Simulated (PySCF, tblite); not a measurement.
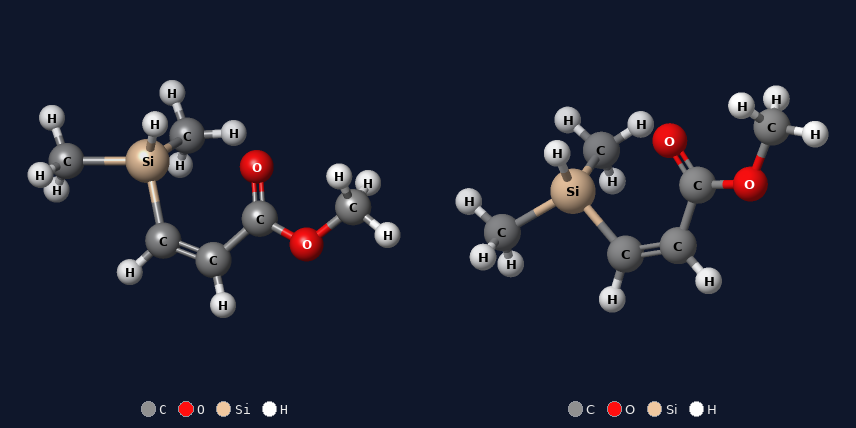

Both panels show the same species.

The computed structure is the end point of a GFN2-xTB optimisation. A GFN2-xTB frequency run at this geometry shows a minimum.

What does the picture show?

It has 21 atoms: 6 carbon, 12 hydrogen, 2 oxygen and 1 silicon (C6H12O2Si). Its SMILES string is `COC(=O)/C=C\[SiH](C)C`. It has no ring. Among its groups: ester, alkene, Si–H bond. This geometry has C1 symmetry. Coordination: 3 C tetrahedral; 1 O bent; 3 C trigonal planar; 1 Si tetrahedral.

The parts below concern this one geometry. Atoms keep their numbers from picture to picture.

**Shape**

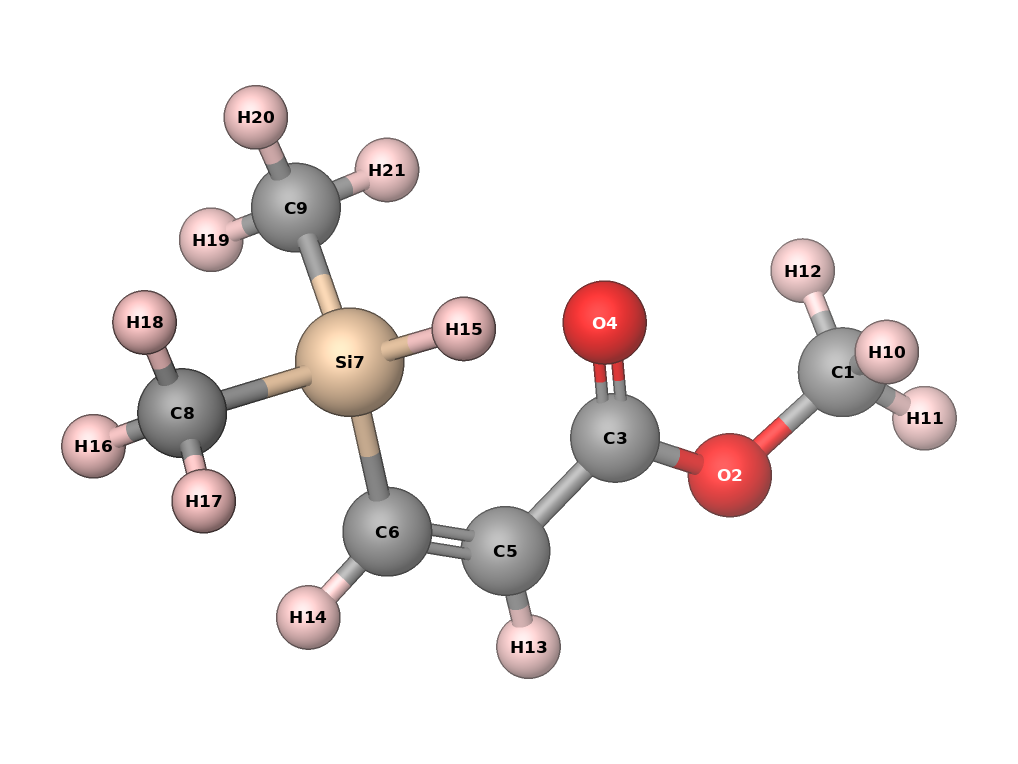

Depth is shown by fading: the farther an atom, the more it takes the colour of the background. A GFN2-xTB frequency run at this geometry shows a minimum.

Find the stereocentres and stereogenic double bonds.

Answer. Double bonds: C5=C6.

What are the Cahn–Ingold–Prelog descriptors?

Answer. C5=C6: Z.

**Electronic properties**

A GFN2-xTB frequency run at this geometry shows a minimum. Method: PBE0/pcSseg-1, gas phase (PySCF 2.14.0).

What does the calculation give?

- dipole moment: 1.81 D
- HOMO energy (Kohn–Sham orbital): −7.89 eV
- LUMO energy (Kohn–Sham orbital): −1.60 eV
- HOMO–LUMO gap: 6.29 eV

**Quadrupole coupling**

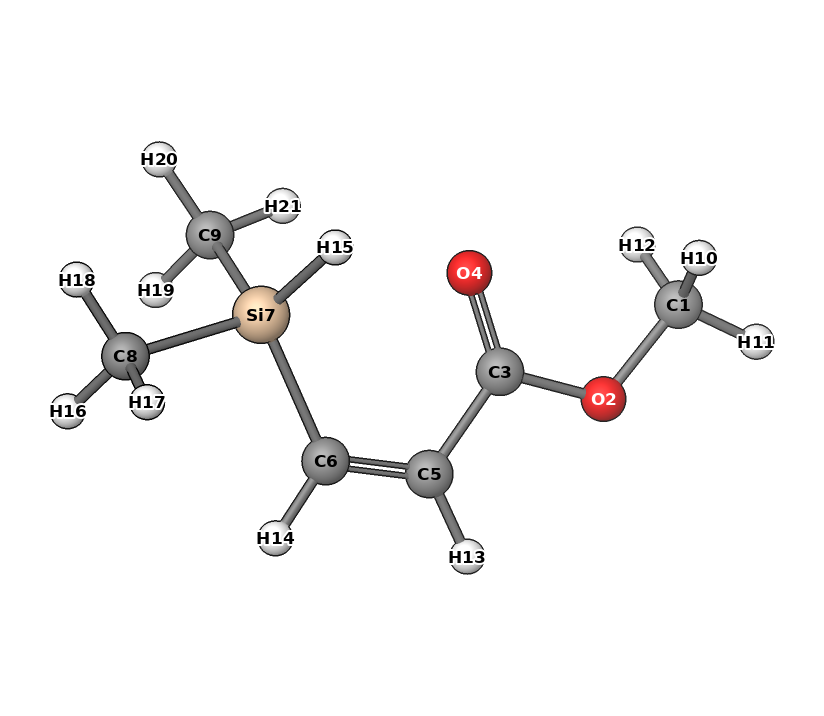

A GFN2-xTB frequency run at this geometry shows a minimum. Electric field gradients from the ground-state density, PBE0/pcSseg-1 (PySCF 2.14.0), non-relativistic apart from any core potentials.

Give the largest field-gradient component, the quadrupole coupling constant and the asymmetry for 17O at O2 (Q = −25.6 mb), 17O at O4 (Q = −25.6 mb), 2H at H10 (Q = 2.86 mb), 2H at H11 (Q = 2.86 mb), 2H at H12 (Q = 2.86 mb), 2H at H13 (Q = 2.86 mb).

```
atom  V_zz (a.u.)  e²qQ/h (MHz)     η
  O2        1.704        −10.25  0.37
  O4       −1.466          8.82  0.03
 H10        0.295         0.198  0.10
 H11        0.306         0.206  0.08
 H12        0.295         0.198  0.10
 H13        0.323         0.217  0.06
```

**NMR shielding**

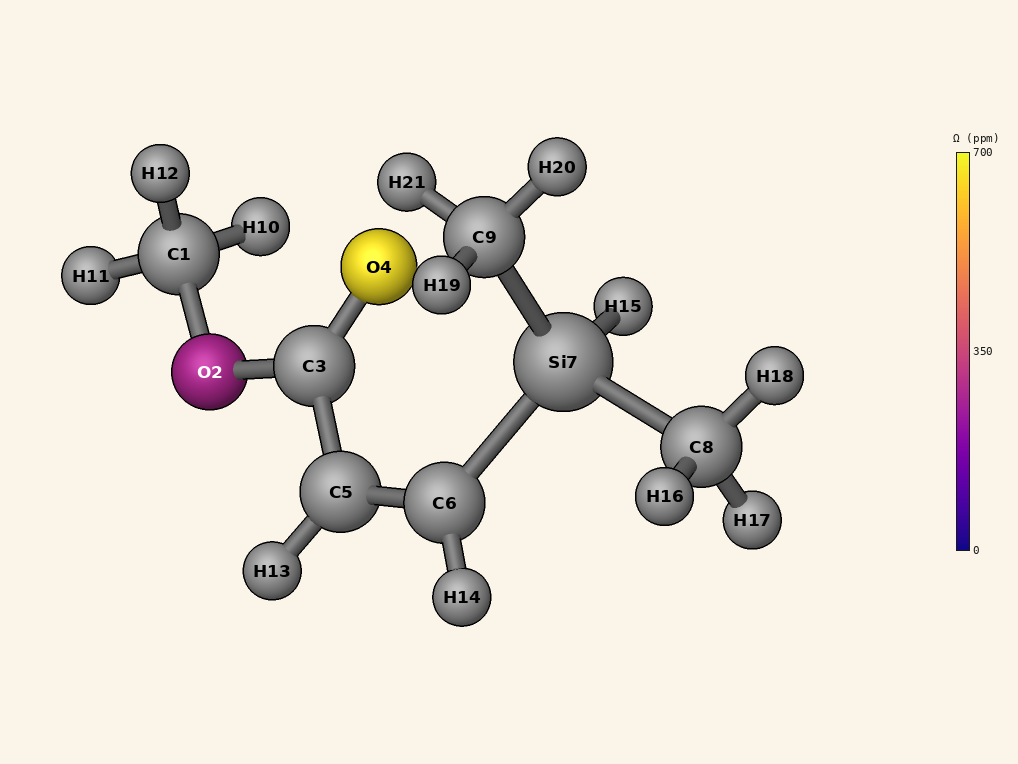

The O atoms are coloured by the span of their shielding tensor. A GFN2-xTB frequency run at this geometry shows a minimum. Method: GIAO PBE0/pcSseg-1 NMR shielding, non-relativistic, gas phase (PySCF 2.14.0). Principal shieldings σ11 ≤ σ22 ≤ σ33, span Ω = σ33 − σ11, skew κ = 3(σiso − σ22)/Ω.

Which O atom has the most anisotropic shielding?

Answer. O4, with a span of 664 ppm.

Give the shielding tensors of the O atoms.

```json
{"atom": "O2", "σ11": "−40.6", "σ22": "232.5", "σ33": "236.7", "σiso": "142.9", "Ω": "277.3", "κ": "−0.97"}
{"atom": "O4", "σ11": "−346.5", "σ22": "−209.6", "σ33": "317.6", "σiso": "−79.5", "Ω": "664.1", "κ": "0.59"}
```

Shieldings and span in ppm.

**Charges**

The questions are on Hirshfeld charges. A GFN2-xTB frequency run at this geometry shows a minimum. Properties computed with PBE0/pcSseg-1, gas phase (PySCF 2.14.0).

Give the Hirshfeld charges atom by atom.

| atom | value (e) |
| --- | --- |
| C1 | −0.03 |
| O2 | −0.10 |
| C3 | 0.21 |
| O4 | −0.21 |
| C5 | −0.06 |
| C6 | −0.10 |
| Si7 | 0.36 |
| C8 | −0.23 |
| C9 | −0.22 |
| H10 | 0.05 |
| H11 | 0.06 |
| H12 | 0.05 |
| H13 | 0.05 |
| H14 | 0.05 |
| H15 | −0.09 |
| H16 | 0.03 |
| H17 | 0.03 |
| H18 | 0.04 |
| H19 | 0.04 |
| H20 | 0.04 |
| H21 | 0.03 |

The geometry is semi-empirical. Around Si such bond lengths and angles can be off by a tenth of an ångström or more and by several degrees, and values that hang on the shape move with them.

Wall-clock times with 21 atoms in the input: PBE0/pcSseg-1 NMR shielding in PySCF, 2.4 min, on one thread of Intel Xeon at 2.5 GHz. Time covers all that its run computed. The hosts were shared with other jobs, which can slow a run.
